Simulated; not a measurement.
Geometry relaxation of BeGe₂O₃ (part 1 of 2)

- system: BeGe₂O₃ (6 atoms in the cell)
- method: DFT, r2SCAN+rVV10, plane waves, PAW, no spin polarisation

The structure was built on a prototype by a generator; it need not be a known phase. The geometry comes from this level: PBEsol.

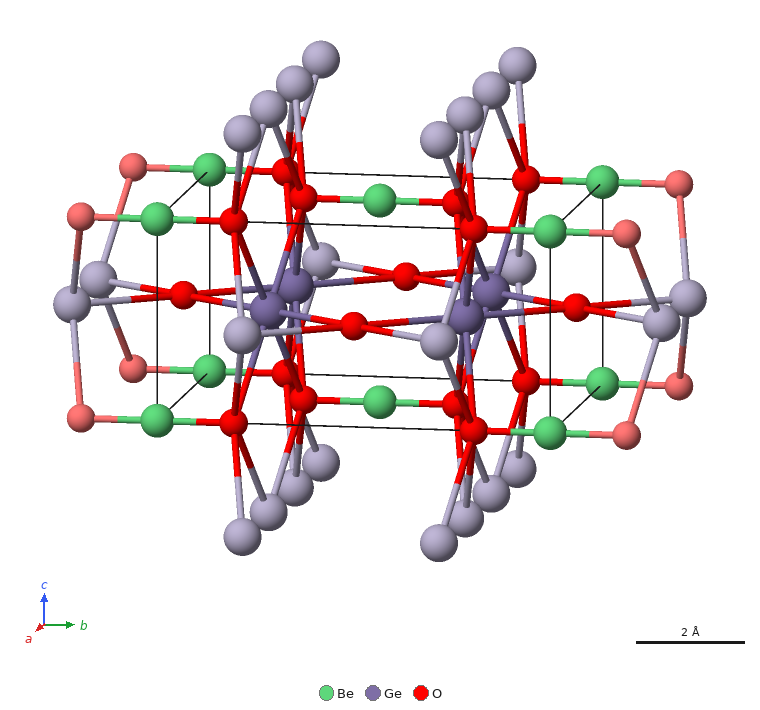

*The input geometry (ball-and-stick view of the cell 2 times as large as that of the calculation, set on its symmetry axes, seen slightly off an axis; neighbours outside the cell are drawn fainter). An atom can appear more than once, as a periodic image.*

Near neighbours in the periodic cell (some may lie outside the picture): Be has 2 O at 1.44 Å; Ge has 6 O at 2.29 to 2.36 Å; O has 1 Be at 1.44 Å and 4 Ge at 2.36 Å; O has 4 Ge at 2.29 Å.

### Input
```yaml
crystal:
  lattice:
    - [2.6968327345, -3.704271727, 0.0]
    - [2.6968327345, 3.704271727, 0.0]
    - [0.0, 0.0, 3.7955268502]
  atoms:
    - { symbol: Be, position: [0.0, 0.0, 0.0] }
    - { symbol: Ge, position: [0.5, 0.0, 0.5] }
    - { symbol: Ge, position: [0.0, 0.5, 0.5] }
    - { symbol: O, position: [0.8058746361, 0.1941253639, 0.0] }
    - { symbol: O, position: [0.1941253639, 0.8058746361, 0.0] }
    - { symbol: O, position: [0.5, 0.5, 0.5] }
kpoints:
  mp_grid: { grid: [6, 6, 6] }
hamiltonian:
  xc: r2scan
  dispersion: rvv10
scf:
  occupations: { method: fermi_dirac, width: 0.03 }
relax:
  f_tol: 0.01
  cell: {}
  max_steps: 120
```

Command:
```bash
dft run input.yaml --threads 2 --pin off --max-ram 2211MiB --backend cpu --events-out ev --progress --plain --runs-dir out
```

### Log
```
Engine: dft, x86_64-unknown-linux-gnu
Pseudopotentials: kind: paw
Pseudopotential: Be, paw, valence charge 2, recommended cutoff 500 eV (meta_gga), Be.paw
Pseudopotential: Ge, paw, valence charge 14, recommended cutoff 500 eV (meta_gga), Ge.paw
Pseudopotential: O, paw, valence charge 6, recommended cutoff 500 eV (meta_gga), O.paw
Functional definition: r2SCAN+rVV10
  parameter k0 = 0.174
  parameter k1 = 0.065
  parameter a1 = 4.9479
  exchange = r2scan_x(k0 = k0, k1 = k1, a1 = a1)
  correlation = r2scan_c + rvv10(11.95, 0.0093)
Crystal: 6 atoms, lattice volume = 75.833 Å³
Basis set: ecut = 500 eV, 1905 PW (Γ), exchange–correlation on 160×160×128 points (64 copies of the dense FFT grid, shifted against one another)
Bands: 30, of which v1, the nominal top of the filled ones, is band 24 counted from 1 (23 counted from 0)
Symmetry: 8 space group operations
Space group: Cmmm (ITA 65), of the structure as read, at distance tolerance 4.2e-5 Å
k-points: 52 of 216
Non-local potential: Be, projectors of the file, l = 0: 2, l = 1: 2, l = 2: 1
Non-local potential: Ge, projectors of the file, l = 0: 2, l = 1: 2, l = 2: 3, l = 3: 1
Non-local potential: O, projectors of the file, l = 0: 2, l = 1: 2, l = 2: 1
PAW form: soft (Blöchl's): semilocal exchange-correlation on the pseudo side does not see the compensation charge
rVV10 density: all electrons in the spheres
PAW frozen core: Be, regenerated for the run's functional (the file was generated under x = pbe(κ = 0.804, μ = 0.2195149727645171), c = pbe(β = 0.06672455060314922))
PAW frozen core: Ge, regenerated for the run's functional (the file was generated under x = pbe(κ = 0.804, μ = 0.2195149727645171), c = pbe(β = 0.06672455060314922))
PAW frozen core: O, regenerated for the run's functional (the file was generated under x = pbe(κ = 0.804, μ = 0.2195149727645171), c = pbe(β = 0.06672455060314922))
PAW one-centre angular grid: Be, 302 points (default); XC on 255 of its mesh's 2635 points in the sphere
PAW one-centre angular grid: Ge, 590 points (default); XC on 160 Gauss nodes
PAW one-centre angular grid: O, 302 points (default); XC on 160 Gauss nodes
Initial density: superposition of atomic densities (neutral atoms: chi_scale 0, normalization atom), corrected by the library's trained network
Initial wavefunctions: pseudopotential atomic-orbital guess
Functional: x = r2scan, c = r2scan + rvv10(b = 11.95, C = 0.0093); τ floored in thin density (d = 2e-4 eV/Å³)
SCF iter   1: F=—  HF=-10398.422682 eV  |F-HF|=—  |Δ(HF+E_count)|=         —  Δρ=8.92e-3  dr2=6.47e-2  dr2_τ=1.85e-1  ethr=1.77e-3  ⟨swp⟩=6.1  Hψ=6846  notcnv=0  defer=4
preconditioner: auto → LDOS  [metal: Δε(μ)=0.019 eV  Ē_g=19.679 eV  σ=0.030 eV  W_gap=0.16  n_scr=22 (ndim 8)  ℏωp=29.5 eV  f_vac=0.048  D(μ)=2.67/eV (n_scr^D=22)  β→1.0]
SCF iter   2: F=—  HF=-10398.545161 eV  |F-HF|=—  |Δ(HF+E_count)|=   1.22e-1  Δρ=6.42e-3  dr2=3.64e-2  dr2_τ=6.15e-4  ethr=1.35e-4  ⟨swp⟩=2.2  Hψ=3476  notcnv=0  defer=76
SCF iter   3: F=—  HF=-10398.532679 eV  |F-HF|=—  |Δ(HF+E_count)|=   1.25e-2  Δρ=3.79e-3  dr2=1.29e-2  dr2_τ=2.86e-4  ethr=7.59e-5  ⟨swp⟩=2.0  Hψ=2968  notcnv=0  defer=76
SCF iter   4: F=—  HF=-10398.530871 eV  |F-HF|=—  |Δ(HF+E_count)|=   1.81e-3  Δρ=1.19e-3  dr2=1.35e-3  dr2_τ=8.76e-5  ethr=2.69e-5  ⟨swp⟩=3.0  Hψ=2945  notcnv=0  defer=76
SCF iter   5: F=—  HF=-10398.530564 eV  |F-HF|=—  |Δ(HF+E_count)|=   3.07e-4  Δρ=4.51e-4  dr2=1.60e-4  dr2_τ=1.07e-5  ethr=2.82e-6  ⟨swp⟩=2.2  Hψ=2615  notcnv=0  defer=76
SCF iter   6: F=—  HF=-10398.530560 eV  |F-HF|=—  |Δ(HF+E_count)|=   4.16e-6  Δρ=7.91e-5  dr2=4.10e-6  dr2_τ=4.50e-7  ethr=3.32e-7  ⟨swp⟩=2.0  Hψ=1737  notcnv=0  defer=76
SCF iter   7: F=—  HF=-10398.530563 eV  |F-HF|=—  |Δ(HF+E_count)|=   2.28e-6  Δρ=1.32e-5  dr2=1.27e-7  dr2_τ=1.69e-8  ethr=8.55e-9  ⟨swp⟩=2.0  Hψ=2077  notcnv=0  defer=76
SCF iter   8: F=-10398.530563 eV  HF=-10398.530563 eV  |F-HF|=2.01e-8  |Δ(HF+E_count)|=   4.65e-8  Δρ=5.05e-6  dr2=2.50e-8  dr2_τ=1.22e-9  ethr=2.08e-10  ⟨swp⟩=4.1  Hψ=4906  notcnv=0
SCF 1 converged in 8 iterations: F = -10398.530563 eV  dr2 = 2.50e-8
  greatest PAW one-centre occupation: 0.998 electrons in one spin orbital (limit 2), on the Ge atom at site 1 (counted from 0), in its partial waves of l = 2
relax step   1: F+E_penalty+E_count = -10398.53056262 eV  Δ(F+E_penalty+E_count) = +0.000e0 eV  max|allowed force component| = 2.889e-1 eV/Å  Δτ_max = 0.0000 Å  P = -0.037 GPa  Ω = 75.833 Å³  (8 SCF iters, dr2 threshold 1.00e-7 eV, accepted)
Crystal: 6 atoms, lattice volume = 76.211 Å³
Basis set: ecut = 500 eV, 1913 PW (Γ), exchange–correlation on 160×160×128 points (64 copies of the dense FFT grid, shifted against one another)
rVV10 density: all electrons in the spheres
Initial density: handed on by an earlier stage of this run
Initial wavefunctions: those handed on with the density
iter 1 solved again at ethr=2.98e-6 eV; its pass at ethr=3.10e-3 eV (dr2=1.43e-3 eV) is discarded
SCF iter   1: F=—  HF=-10398.534026 eV  |F-HF|=—  |Δ(HF+E_count)|=         —  Δρ=1.78e-3  dr2=1.55e-3  dr2_τ=9.55e-3  ethr=2.98e-6  ⟨swp⟩=1.9  Hψ=7671  notcnv=0
preconditioner: auto → LDOS  [metal: Δε(μ)=0.043 eV  Ē_g=19.595 eV  σ=0.030 eV  W_gap=0.32  n_scr=22 (ndim 8)  ℏωp=29.5 eV  f_vac=0.046  D(μ)=1.84/eV (n_scr^D=8)  β→1.0]
SCF iter   2: F=—  HF=-10398.536834 eV  |F-HF|=—  |Δ(HF+E_count)|=   2.81e-3  Δρ=5.62e-4  dr2=1.39e-4  dr2_τ=2.65e-5  ethr=2.98e-6  ⟨swp⟩=2.3  Hψ=3102  notcnv=0
SCF iter   3: F=—  HF=-10398.536828 eV  |F-HF|=—  |Δ(HF+E_count)|=   6.49e-6  Δρ=1.50e-4  dr2=1.51e-5  dr2_τ=1.54e-6  ethr=2.90e-7  ⟨swp⟩=2.0  Hψ=2808  notcnv=0
SCF iter   4: F=—  HF=-10398.536823 eV  |F-HF|=—  |Δ(HF+E_count)|=   4.72e-6  Δρ=6.36e-5  dr2=2.59e-6  dr2_τ=7.84e-8  ethr=3.15e-8  ⟨swp⟩=2.0  Hψ=2806  notcnv=0
SCF iter   5: F=—  HF=-10398.536823 eV  |F-HF|=—  |Δ(HF+E_count)|=   5.28e-9  Δρ=2.98e-5  dr2=8.16e-7  dr2_τ=2.53e-8  ethr=1.25e-9  ⟨swp⟩=4.0  Hψ=4905  notcnv=0
SCF iter   6: F=-10398.536823 eV  HF=-10398.536823 eV  |F-HF|=1.18e-7  |Δ(HF+E_count)|=   1.71e-7  Δρ=1.28e-5  dr2=1.47e-7  dr2_τ=9.89e-9  ethr=1.25e-9  ⟨swp⟩=4.0  Hψ=4746  notcnv=0
SCF 2 converged in 6 iterations: F = -10398.536823 eV  dr2 = 1.47e-7
  greatest PAW one-centre occupation: 0.998 electrons in one spin orbital (limit 2), on the Ge atom at site 2 (counted from 0), in its partial waves of l = 2
relax step   2: F+E_penalty+E_count = -10398.53682259 eV  Δ(F+E_penalty+E_count) = -6.260e-3 eV  max|allowed force component| = 1.281e-1 eV/Å  Δτ_max = 0.0098 Å  P = -0.292 GPa  Ω = 76.211 Å³  energy of the carried Pulay correction = -1.832e-4 eV  (6 SCF iters, dr2 threshold 6.00e-7 eV, accepted)
Crystal: 6 atoms, lattice volume = 76.127 Å³
Basis set: ecut = 500 eV, 1909 PW (Γ), exchange–correlation on 160×160×128 points (64 copies of the dense FFT grid, shifted against one another)
rVV10 density: all electrons in the spheres
iter 1 solved again at ethr=9.78e-7 eV; its pass at ethr=3.10e-3 eV (dr2=4.69e-4 eV) is discarded
SCF iter   1: F=—  HF=-10398.537380 eV  |F-HF|=—  |Δ(HF+E_count)|=         —  Δρ=9.93e-4  dr2=4.57e-4  dr2_τ=3.81e-3  ethr=9.78e-7  ⟨swp⟩=2.0  Hψ=7723  notcnv=0
preconditioner: auto → LDOS  [metal: Δε(μ)=0.046 eV  Ē_g=19.621 eV  σ=0.030 eV  W_gap=0.33  n_scr=22 (ndim 8)  ℏωp=29.5 eV  f_vac=0.046  D(μ)=1.72/eV (n_scr^D=8)  β→1.0]
SCF iter   2: F=—  HF=-10398.537720 eV  |F-HF|=—  |Δ(HF+E_count)|=   3.40e-4  Δρ=2.50e-4  dr2=2.61e-5  dr2_τ=6.91e-6  ethr=9.52e-7  ⟨swp⟩=2.0  Hψ=2522  notcnv=0
SCF iter   3: F=—  HF=-10398.537719 eV  |F-HF|=—  |Δ(HF+E_count)|=   1.55e-6  Δρ=6.93e-5  dr2=2.85e-6  dr2_τ=3.68e-7  ethr=5.44e-8  ⟨swp⟩=2.0  Hψ=2287  notcnv=0
SCF iter   4: F=-10398.537718 eV  HF=-10398.537718 eV  |F-HF|=1.13e-7  |Δ(HF+E_count)|=   4.62e-7  Δρ=1.14e-5  dr2=8.23e-8  dr2_τ=2.68e-8  ethr=1.25e-9  ⟨swp⟩=4.9  Hψ=5278  notcnv=0
SCF 3 converged in 4 iterations: F = -10398.537718 eV  dr2 = 8.23e-8
relax step   3: F+E_penalty+E_count = -10398.53771813 eV  Δ(F+E_penalty+E_count) = -8.955e-4 eV  max|allowed force component| = 1.496e-2 eV/Å  Δτ_max = 0.0064 Å  P = +0.041 GPa  Ω = 76.127 Å³  energy of the carried Pulay correction = -1.424e-4 eV  (4 SCF iters, dr2 threshold 6.00e-7 eV, accepted)
Crystal: 6 atoms, lattice volume = 76.141 Å³
rVV10 density: all electrons in the spheres
iter 1 solved again at ethr=6.59e-9 eV; its pass at ethr=3.10e-3 eV (dr2=3.16e-6 eV) is discarded
SCF iter   1: F=—  HF=-10398.537719 eV  |F-HF|=—  |Δ(HF+E_count)|=         —  Δρ=6.97e-5  dr2=3.25e-6  dr2_τ=1.59e-5  ethr=6.59e-9  ⟨swp⟩=2.0  Hψ=7238  notcnv=0
preconditioner: auto → LDOS  [metal: Δε(μ)=0.045 eV  Ē_g=19.619 eV  σ=0.030 eV  W_gap=0.32  n_scr=22 (ndim 8)  ℏωp=29.5 eV  f_vac=0.047  D(μ)=1.75/eV (n_scr^D=8)  β→1.0]
SCF iter   2: F=—  HF=-10398.537720 eV  |F-HF|=—  |Δ(HF+E_count)|=   3.16e-7  Δρ=2.53e-5  dr2=2.83e-7  dr2_τ=7.86e-8  ethr=6.59e-9  ⟨swp⟩=2.0  Hψ=2807  notcnv=0
SCF iter   3: F=—  HF=-10398.537720 eV  |F-HF|=—  |Δ(HF+E_count)|=   1.60e-7  Δρ=8.07e-6  dr2=3.30e-8  dr2_τ=1.58e-9  ethr=5.44e-11  ⟨swp⟩=5.0  Hψ=5915  notcnv=0
SCF iter   4: F=-10398.537720 eV  HF=-10398.537720 eV  |F-HF|=2.98e-9  |Δ(HF+E_count)|=   3.59e-8  Δρ=2.23e-6  dr2=3.91e-9  dr2_τ=2.03e-10  ethr=5.44e-11  ⟨swp⟩=4.0  Hψ=5196  notcnv=0
SCF 4 converged in 4 iterations: F = -10398.537720 eV  dr2 = 3.91e-9
relax step   4: F+E_penalty+E_count = -10398.53771955 eV  Δ(F+E_penalty+E_count) = -1.418e-6 eV  max|allowed force component| = 7.775e-5 eV/Å  Δτ_max = 0.0004 Å  P = +0.000 GPa  Ω = 76.141 Å³  energy of the carried Pulay correction = -1.490e-4 eV  (4 SCF iters, dr2 threshold 2.61e-8 eV, accepted)
rVV10 density: all electrons in the spheres
Initial wavefunctions: pseudopotential atomic-orbital guess (no wavefunctions were taken with the density)
iter 1 solved again at ethr=1.44e-7 eV; its pass at ethr=3.10e-3 eV (dr2=6.92e-5 eV) is discarded
SCF iter   1: F=—  HF=-10398.537906 eV  |F-HF|=—  |Δ(HF+E_count)|=         —  Δρ=3.99e-5  dr2=9.85e-8  dr2_τ=4.29e-7  ethr=1.44e-7  ⟨swp⟩=2.9  Hψ=10405  notcnv=0
preconditioner: auto → LDOS  [metal: Δε(μ)=0.045 eV  Ē_g=19.620 eV  σ=0.030 eV  W_gap=0.32  n_scr=22 (ndim 8)  ℏωp=29.5 eV  f_vac=0.047  D(μ)=1.75/eV (n_scr^D=8)  β→1.0]
SCF iter   2: F=—  HF=-10398.537908 eV  |F-HF|=—  |Δ(HF+E_count)|=   2.44e-6  Δρ=5.58e-6  dr2=1.09e-8  dr2_τ=1.01e-9  ethr=2.05e-10  ⟨swp⟩=2.2  Hψ=2820  notcnv=0
SCF iter   3: F=—  HF=-10398.537908 eV  |F-HF|=—  |Δ(HF+E_count)|=   8.61e-9  Δρ=2.04e-6  dr2=1.80e-9  dr2_τ=2.62e-10  ethr=2.28e-11  ⟨swp⟩=2.0  Hψ=2808  notcnv=0
SCF iter   4: F=—  HF=-10398.537908 eV  |F-HF|=—  |Δ(HF+E_count)|=   2.15e-9  Δρ=4.84e-7  dr2=1.12e-10  dr2_τ=2.26e-11  ethr=3.75e-12  ⟨swp⟩=2.0  Hψ=2808  notcnv=0
SCF iter   5: F=-10398.537908 eV  HF=-10398.537908 eV  |F-HF|=1.46e-11  |Δ(HF+E_count)|=  5.46e-11  Δρ=1.14e-7  dr2=7.07e-12  dr2_τ=1.49e-12  ethr=1.00e-12  ⟨swp⟩=4.2  Hψ=5364  notcnv=0
SCF 5 converged in 5 iterations: F = -10398.537908 eV  dr2 = 7.07e-12
relax step   5: F+E_penalty+E_count = -10398.53790815 eV  Δ(F+E_penalty+E_count) = -1.886e-4 eV  max|allowed force component| = 9.091e-5 eV/Å  Δτ_max = 0.0000 Å  P = -0.001 GPa  Ω = 76.141 Å³  stress off target by 4.38e-3 GPa  SCF on the basis re-selected at this cell (its energy is not comparable with the rows above)  (5 SCF iters)
```

The r2SCAN+rVV10 relaxation behind this (6 atoms in its input) needed 27 s (wall time) on 2 threads of Intel Xeon 6975P-C (Granite Rapids), with a peak memory of 0.76 GiB. The host was shared, and the program was a development build.
